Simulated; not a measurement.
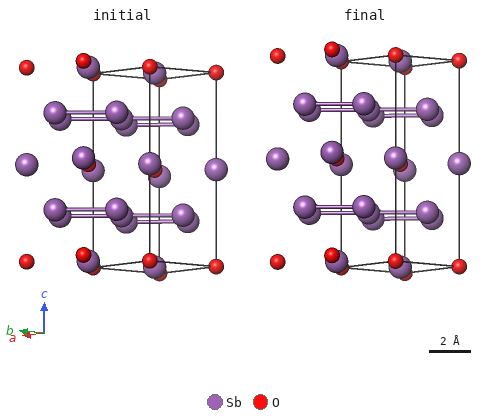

The structure of crystalline Sb3O (built on the TiAl3 (D0_22)_139 type) before (left) and after (right) a relaxation, at one scale.

The picture is a ball-and-stick view of the conventional cell (2 times the calculation's cell), repeated 1 × 2 × 1 with one cell outlined, seen from a free direction. Lengths and directions refer to the drawn axes.

Case: TiAl3 (D0_22) type (I4/mmm, No. 139).

Method: DFT PBE, scalar-relativistic, plane waves, PAW.

Input file:
```yaml
crystal:
  lattice:
    - [-2.1718206892, 2.1718206892, 4.8513397214]
    - [2.1718206892, -2.1718206892, 4.8513397214]
    - [2.1718206892, 2.1718206892, -4.8513397214]
  atoms:
    - { symbol: Sb, position: [0.5, 0.5, 0.0] }
    - { symbol: Sb, position: [0.25, 0.75, 0.5] }
    - { symbol: Sb, position: [0.75, 0.25, 0.5] }
    - { symbol: O, position: [0.0, 0.0, 0.0] }
basis:
  ecutwfc: 420
kpoints:
  mp_grid: { grid: [16, 16, 16] }
hamiltonian:
  xc: pbe
scf:
  occupations: { method: gaussian, width: 0.1 }
output:
  forces: true
  stress: true
  eigenvalues: true
relax:
  adjacent_minimum: "off"
  f_tol: 0.01
  max_steps: 80
  cell: { stress_tol: 0.05 }
```

Launched with:
```bash
dft run input.yaml --threads 1 --pin off --max-ram 2560MiB --backend cpu --events-out ev --progress --plain --runs-dir out
```

Question: Describe what moved and what it gained.

Answer: No atom moves by more than 0.005 Å relative to the cell. Cell: a = b 4.344 → 4.163 Å (−4.2 %), c 9.703 → 10.300 Å (+6.2 %). Volume −2.5 %. Among the contacts that change: Sb2–Sb3 3.071 → 2.944 Å. The space group stays I4/mmm (No. 139). After 8 accepted moves (12 points after the start) the energy has fallen by 48.4 meV per cell of the calculation. All forces vanish by symmetry, so only the cell relaxes. The pressure goes from −2.31 to −0.01 GPa. The line search rejected the trial steps at points 1, 10 of the run, counted from 0. The SCF was repeated twice at an unchanged geometry on a basis and grid sized afresh for the cell, which shifted the energy by 0.6 meV per cell of the calculation at most. The run took 17 min on 1 thread of AMD EPYC 7R43 64-Core Processor (Zen 3), with other jobs on the host, peak memory 0.99 GiB.

Limits of the set-up: without a dispersion correction the spacing of layers or molecules that only dispersion holds together is unreliable.
